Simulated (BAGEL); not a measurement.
# HF/aug-cc-pVDZ (density fitting with qzvpp-jkfit) run of SiBr2 (SMILES Br[Si]Br)

What is the vertical singlet–triplet gap of SiBr2 at HF/aug-cc-pVDZ (density fitting with qzvpp-jkfit)? 

Program for the calculation: BAGEL 1.2.2.

### Step 1. The molecule

SiBr2 has 3 atoms, charge 0, and is taken as a singlet. SMILES: `Br[Si]Br`. The shape is that of a GFN2-xTB optimisation.

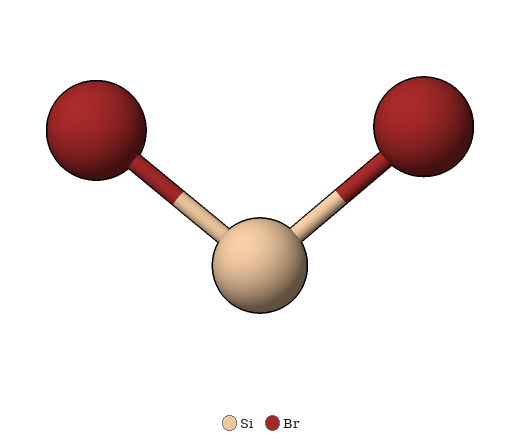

The structure, seen from a chosen angle (silicon light orange, bromine red).

### Step 2. The energy at HF/aug-cc-pVDZ (density fitting with qzvpp-jkfit)

input.json

```json
{ "bagel" : [

{
  "title" : "molecule",
  "basis" : "aug-cc-pvdz.json",
  "df_basis" : "qzvpp-jkfit",
  "angstrom" : "true",
  "geometry" : [
    { "atom" : "Si", "xyz" : [       0.005490,      -0.007080,      -0.966190 ] },
    { "atom" : "Br", "xyz" : [       1.730570,      -0.019010,       0.492120 ] },
    { "atom" : "Br", "xyz" : [      -1.736060,       0.026090,       0.474080 ] }
  ]
},

{ "title" : "hf" },

{ "title" : "print", "file" : "orbitals.molden", "orbitals" : "true" }

]}
```

The basis set aug-cc-pVDZ is read from a file made from the Basis Set Exchange's data (not shown).

Run with:

```sh
BAGEL_NUM_THREADS=1 BAGEL input.json > input.out
```

Log:

```text
* using 1 threads per process

  ===============================================================
  ===============================================================

  *** Geometry ***

  { "atom" : "Si", "xyz" : [      0.010375,     -0.013379,     -1.825834 ] },
  { "atom" : "Br", "xyz" : [      3.270303,     -0.035924,      0.929972 ] },
  { "atom" : "Br", "xyz" : [     -3.280678,      0.049303,      0.895881 ] },

  Number of auxiliary basis functions:      660

  Since a DF basis is specified, we compute 2- and 3-index integrals:
    o Being stored without compression. Storage requirement is 0.052 GB

  Number of basis functions:       99
  Number of electrons      :       84

    * METHOD: MOLECULE                             0.49

  *** RHF ***

  === Nuclear Repulsion ===
   416.4878840710

      * DIIS with orbital gradients will be used.

  === RHF iteration (aug-cc-pvdz.json) ===
      0      -5433.65846088          0.01072118           0.18
      1      -5433.74093652          0.00681329           0.17
      2      -5433.77328524          0.00087351           0.18
      3      -5433.77494878          0.00022480           0.23
      4      -5433.77508169          0.00009705           0.18
      5      -5433.77510374          0.00002789           0.17
      6      -5433.77510502          0.00000486           0.17
      7      -5433.77510505          0.00000183           0.17
      8      -5433.77510506          0.00000066           0.17
      9      -5433.77510506          0.00000019           0.17
     10      -5433.77510506          0.00000008           0.20
     11      -5433.77510506          0.00000003           0.22
     12      -5433.77510506          0.00000001           0.17
     13      -5433.77510506          0.00000000           0.17
    * SCF iteration converged.

    * Permanent dipole moment:
           (   -0.005744,     0.003698,     0.499545) a.u.

    * METHOD: HF                                   2.81

    * METHOD: PRINT                                0.01

  ===============================================================
```

Run time: 3.6 s. Hardware: 1 thread of Intel Xeon 6975P-C (Granite Rapids), shared host; peak memory 0.22 GiB.

### Step 3. The triplet, same level

job.json

```json
{ "bagel": [

{
  "title": "molecule",
  "basis": "aug-cc-pvdz.json",
  "df_basis": "qzvpp-jkfit",
  "angstrom": "true",
  "geometry": [
    { "atom": "Si", "xyz": [    0.005490,   -0.007080,   -0.966190 ] },
    { "atom": "Br", "xyz": [    1.730570,   -0.019010,    0.492120 ] },
    { "atom": "Br", "xyz": [   -1.736060,    0.026090,    0.474080 ] }
  ]
},
{
  "title": "uhf",
  "nopen": 2
},
{
  "title": "print",
  "file": "orbitals.molden",
  "orbitals": "true"
}

]}
```

The basis set aug-cc-pVDZ is read from a file made from the Basis Set Exchange's data (not shown).

Run with:

```sh
BAGEL_NUM_THREADS=1 BAGEL job.json > job.out
```

Log:

```text
* using 1 threads per process

  ===============================================================
  ===============================================================

  *** Geometry ***

  { "atom" : "Si", "xyz" : [      0.010375,     -0.013379,     -1.825834 ] },
  { "atom" : "Br", "xyz" : [      3.270303,     -0.035924,      0.929972 ] },
  { "atom" : "Br", "xyz" : [     -3.280678,      0.049303,      0.895881 ] },

  Number of auxiliary basis functions:      660

  Since a DF basis is specified, we compute 2- and 3-index integrals:
    o Being stored without compression. Storage requirement is 0.052 GB

  Number of basis functions:       99
  Number of electrons      :       84

    * METHOD: MOLECULE                             0.36

  *** Open-shell HF ***

  === Nuclear Repulsion ===
   416.4878840710

      * DIIS with orbital gradients will be used.

  === UHF iteration (aug-cc-pvdz.json) ===
      0      -5433.58787019          0.01867884           0.40
      1      -5433.67927294          0.01260365           0.33
      2      -5433.70642048          0.00697321           0.36
      3      -5433.71585907          0.00103174           0.40
      4      -5433.71719992          0.00039595           0.33
      5      -5433.71737063          0.00016542           0.33
      6      -5433.71742869          0.00006227           0.40
      7      -5433.71744449          0.00002311           0.35
      8      -5433.71744822          0.00001039           0.33
      9      -5433.71744936          0.00000398           0.39
     10      -5433.71744947          0.00000150           0.39
     11      -5433.71744948          0.00000048           0.33
     12      -5433.71744948          0.00000015           0.33
     13      -5433.71744948          0.00000006           0.35
     14      -5433.71744948          0.00000003           0.34
     15      -5433.71744948          0.00000002           0.33
     16      -5433.71744948          0.00000001           0.33
     17      -5433.71744948          0.00000000           0.38
    * SCF iteration converged.

    * S^2 (UHF) is 2.0099

    * Permanent dipole moment:
           (   -0.005683,     0.005013,     0.680926) a.u.

    * METHOD: UHF                                  6.70

    * METHOD: PRINT                                0.01

  ===============================================================
```

It took 7.5 s on 1 thread of Intel Xeon 6975P-C (Granite Rapids), shared host; peak memory 0.22 GiB.

### Step 4. Outcome

At HF/aug-cc-pVDZ (density fitting with qzvpp-jkfit):

```
                                        quantity           value
                           singlet: total energy  -5433.77511 Eh
                          singlet: dipole moment          1.27 D
                            singlet: HOMO energy       -10.00 eV
                            singlet: LUMO energy        -0.21 eV
                          singlet: HOMO–LUMO gap         9.79 eV
                           triplet: total energy  -5433.71745 Eh
                          triplet: dipole moment          1.73 D
                                   triplet: ⟨S²⟩           2.010
vertical energy of the triplet above the singlet        1.569 eV
```

In words: At this shape the triplet lies 1.57 eV (151 kJ/mol) above the singlet.
